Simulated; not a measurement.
System: C₂H₈AlFS.

```xyz
13

Al   -0.6165   -0.1492    0.0073
C     1.1065   -0.1286    1.1560
C    -0.3657   -0.8821   -1.7692
F    -1.8959   -0.5741    0.9812
H     0.4053    1.2158    0.7295
S    -0.5661    2.2560    0.0460
H     2.0293   -0.0875    0.5737
H     0.9308   -1.1833    1.4228
H     1.2689    0.3706    2.1149
H     0.4493   -0.3825   -2.3006
H    -0.1281   -1.9494   -1.7312
H    -1.2714   -0.7696   -2.3714
H    -1.3464    2.2640    1.1410
```

A transition-state structure; geometry: PBE0-D4/def2-TZVP.

These are results of RKS PBE0-D4/def2-TZVPP, not measurements.

Predict the electron density and electron localisation function between the atoms.

Answer. C–Al (1.94 Å): ρ at the midpoint is about 0.74 e/Å³; the ELF peaks at about 0.95 between the atoms: a polar covalent bond.
C–H (1.09 Å): ρ at the midpoint is about 1.9 e/Å³; the ELF climbs to about 1 towards the hydrogen, as it does in any bond to H (a covalent bond by its length).
C–Al (2.07 Å): the density is about 0.55 e/Å³ at the midpoint; the ELF peaks at about 0.90 between the atoms (a polar covalent bond).

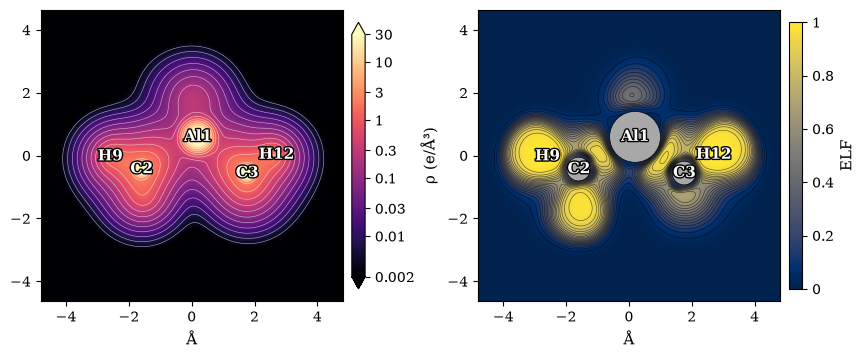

Computed electron density and electron localisation function on the plane of atoms C2, Al1 and C3, in this order. Grey discs cover the atomic cores in the ELF map. 

Timing: the PBE0-D4/def2-TZVPP run behind this (13 atoms in its input) took 2 s of wall time on 8 threads of Arm Neoverse V2. The command was `dft run in.yaml --threads 8 --pin off --events-out ev --progress --plain --max-ram 19148MiB`. The host was shared with other jobs. The program was a development build.
